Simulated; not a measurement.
AlN$_{3}$H$_{8}$: several calculations on one system

Part 1: Relaxation

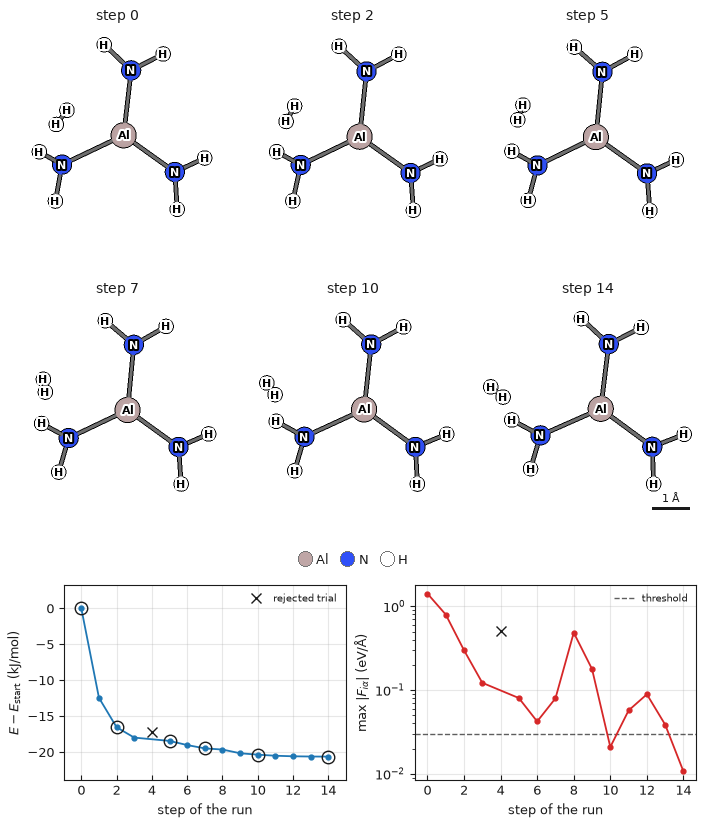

Frames of a relaxation of AlN3H8, marked on the history of the run. The picture is a ball-and-stick view, seen face on.

The run was meant to prepare an end point of a later path (reaction) calculation, from a guessed geometry; whether the relaxed structure still is that end point isn't judged here.

Theory: RKS B3LYP-D4/6-31G*.

The input:
```yaml
crystal:
  periodic: [false, false, false]
  atoms:
    - { symbol: Al, position_ang: [-0.085339, -0.127611, 0.097055] }
    - { symbol: "N", position_ang: [-0.132105, -0.108949, 1.966196] }
    - { symbol: H, position_ang: [-0.986114, -0.241046, 2.495303] }
    - { symbol: H, position_ang: [0.663889, -0.424346, 2.51096] }
    - { symbol: "N", position_ang: [1.438846, 0.215831, -0.757312] }
    - { symbol: H, position_ang: [1.687771, -0.177412, -1.657234] }
    - { symbol: H, position_ang: [2.182055, 0.81371, -0.412745] }
    - { symbol: "N", position_ang: [-1.56104, -0.473485, -0.836472] }
    - { symbol: H, position_ang: [-2.408532, -0.890224, -0.473879] }
    - { symbol: H, position_ang: [-1.689609, -0.194233, -1.800912] }
    - { symbol: H, position_ang: [-0.033234, 2.551414, 0.781876] }
    - { symbol: H, position_ang: [-0.042587, 2.055252, 1.293563] }
basis:
  gaussian: { orbitals: "6-31G*" }
hamiltonian:
  xc: b3lyp
  dispersion: d4
relax:
  f_tol: 0.03
  max_steps: 50
```

Launched with:
```bash
dft run input.yaml --threads 1 --pin off --max-ram 2048MiB --backend cpu --events-out ev --progress --plain --runs-dir out
```

Describe the path.

Over 13 accepted moves (14 points after the start) the energy falls by 20.6 kJ/mol. The largest force component goes from 1.4 to 0.011 eV/Å. The line search rejected the trial step at point 4 of the run, counted from 0. The forces were under the threshold at step 10 (counted from 0), but the run went on from there. The largest move after the best rigid fit is that of H11, 1.30 Å. By element the largest moves are H 1.30 Å, N 0.29 Å, Al 0.22 Å. Near-neighbour distances that change, for instance: Al1–N2 1.870 → 1.785 Å, H11–H12 0.713 → 0.746 Å. Among the angles between lasting bonds that change: Al1–N2–H4 120.9° → 124.9°. The run took 59 s on 1 thread of Arm Neoverse V1, on a shared host, peak memory 0.16 GiB. From step 0 to 2: H11 moves most (0.38 Å), energy −16.5 kJ/mol. From step 2 to 5: H11 moves most (0.23 Å), energy −1.90 kJ/mol. From step 5 to 7: H11 moves most (0.25 Å), energy −1.04 kJ/mol. From step 7 to 10: H11 moves most (0.31 Å), energy −0.88 kJ/mol. From step 10 to 14: H11 moves most (0.30 Å), energy −0.27 kJ/mol.

| step | E − E(0), kJ/mol | largest force component, eV/Å | note |
| --- | --- | --- | --- |
| 0 | 0.00 | 1.4195 |  |
| 1 | -12.43 | 0.7986 |  |
| 2 | -16.53 | 0.2990 |  |
| 3 | -17.97 | 0.1221 |  |
| 4 | -17.26 | 0.5101 | rejected |
| 5 | -18.43 | 0.0803 |  |
| 6 | -19.01 | 0.0422 |  |
| 7 | -19.47 | 0.0797 |  |
| 8 | -19.63 | 0.4849 |  |
| 9 | -20.15 | 0.1785 |  |
| 10 | -20.34 | 0.0209 |  |
| 11 | -20.49 | 0.0571 |  |
| 12 | -20.57 | 0.0890 |  |
| 13 | -20.60 | 0.0386 |  |
| 14 | -20.61 | 0.0107 |  |

Limits of the set-up: the start holds two separate molecules, 2.3 Å apart at their closest, whose relative position is a soft coordinate.

Part 2: Relaxation

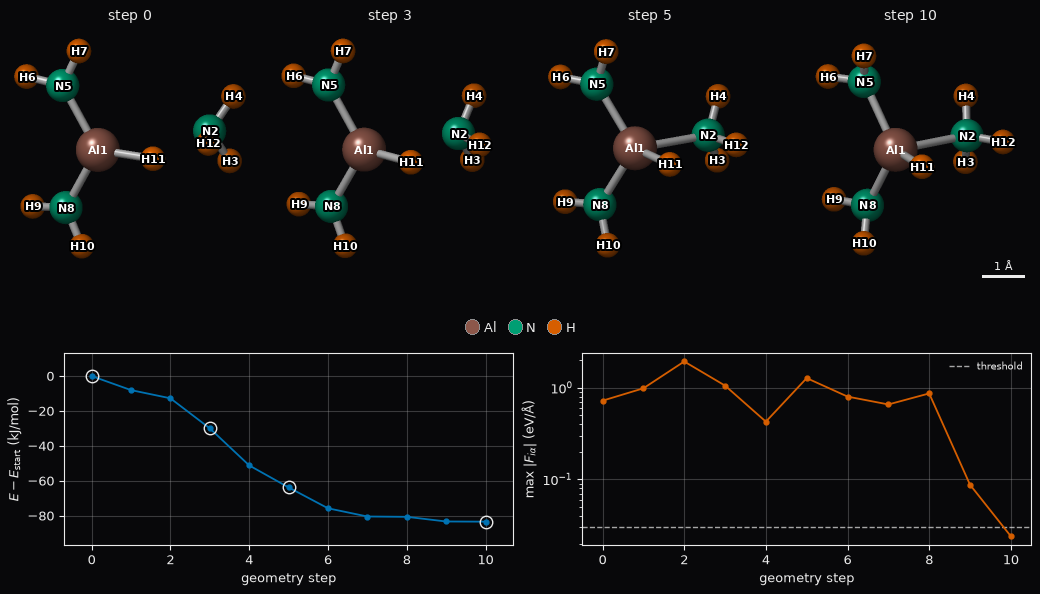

Frames of a relaxation of AlN$_{3}$H$_{8}$, marked on the history of the run. A ball-and-stick model, seen at a tilt.

The run was meant to prepare an end point of a later path (reaction) calculation, from a guessed geometry; whether the relaxed structure still is that end point isn't judged here.

These are results of an electronic-structure code, RKS B3LYP-D4/6-31G*, not measurements.

Input file:
```yaml
crystal:
  periodic: [false, false, false]
  atoms:
    - { symbol: Al, position_ang: [-0.068276, 0.600673, -0.544867] }
    - { symbol: "N", position_ang: [-0.10465, 0.216158, 2.541154] }
    - { symbol: H, position_ang: [-0.959266, 0.08697, 3.079884] }
    - { symbol: H, position_ang: [0.668996, 0.213406, 3.203628] }
    - { symbol: "N", position_ang: [1.50609, 0.031998, -1.161032] }
    - { symbol: H, position_ang: [1.640511, -0.755024, -1.782675] }
    - { symbol: H, position_ang: [2.40089, 0.369285, -0.830462] }
    - { symbol: "N", position_ang: [-1.587027, -0.101849, -1.164086] }
    - { symbol: H, position_ang: [-1.675828, -0.959003, -1.694308] }
    - { symbol: H, position_ang: [-2.503641, 0.266438, -0.945399] }
    - { symbol: H, position_ang: [-0.135711, 1.864989, 0.384204] }
    - { symbol: H, position_ang: [-0.148088, 1.16486, 2.120359] }
basis:
  gaussian: { orbitals: "6-31G*" }
hamiltonian:
  xc: b3lyp
  dispersion: d4
relax:
  f_tol: 0.03
  max_steps: 50
output:
  orbitals: {}
```

Command:
```bash
dft run input.yaml --threads 1 --pin off --max-ram 2048MiB --backend cpu --events-out ev --progress --plain --runs-dir out
```

Question: What happens along the run?

Answer: The largest move after the best rigid fit is that of H4, 1.16 Å. By element the largest moves are H 1.16 Å, N 0.66 Å, Al 0.43 Å. Near-neighbour distances that change, for instance: Al1–N2 3.110 → 2.075 Å, Al1–N5 1.784 → 1.829 Å, Al1–H11 1.570 → 1.606 Å, N2–H12 1.039 → 1.019 Å. New bonds form, among them: Al1–N2 (3.11 → 2.08 Å). Bond angles that change, for instance: Al1–N8–H10 123.6° → 118.1°, Al1–N5–H7 124.2° → 119.0°, Al1–N8–H9 126.2° → 121.5°. The energy falls by 83.4 kJ/mol in 10 geometry steps. The largest force component goes from 0.72 to 0.024 eV/Å. From step 0 to 3: H4 moves most (0.47 Å), energy −29.9 kJ/mol. From step 3 to 5: H4 moves most (0.39 Å), energy −33.8 kJ/mol. From step 5 to 10: H4 moves most (0.30 Å), energy −19.6 kJ/mol.

Part 3: Path

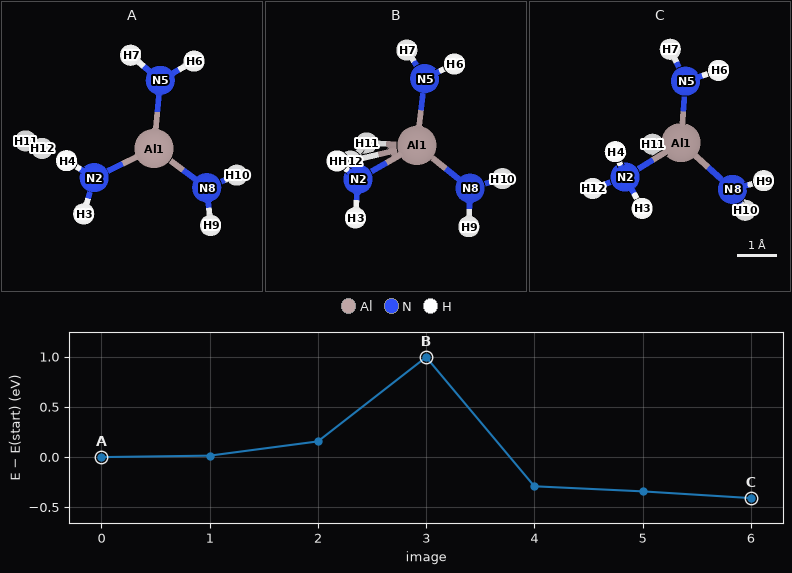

A nudged-elastic-band calculation for AlN3H8, made up at the start of AlN$_{3}$H$_{6}$ and H₂. Images are numbered from 0 (start) to 6 (end). Frames A to C are images 0, 3, 6. Style: ball-and-stick. Shown face on.

Theory: RKS B3LYP-D4/6-31G*. Run with 5 movable images; climbing image; force threshold 0.05 eV/Å; iteration limit 60; starting path through a guess of the saddle point.

Read off the barrier and say what moves.

Breaking: H11–H12 (0.75 → 1.02 at the top → 2.87 Å). Forming: Al1–H11 (4.04 → 1.88 at the top → 1.61 Å), N2–H12 (2.63 → 1.39 at the top → 1.02 Å). Forward barrier 1.00 eV, backward barrier 1.41 eV, with image 3 at the top; the reaction energy is −0.41 eV. The band converged in 17 iterations. The largest component of the band force went from 5.4 to 0.043 eV/Å. The climbing image converged on the top of the path. Its vibrational analysis gives one imaginary mode (1279i cm⁻¹), as a transition state must have.

Limits of the set-up: the start holds two separate molecules, 2.6 Å apart at their closest, whose relative position is a soft coordinate.
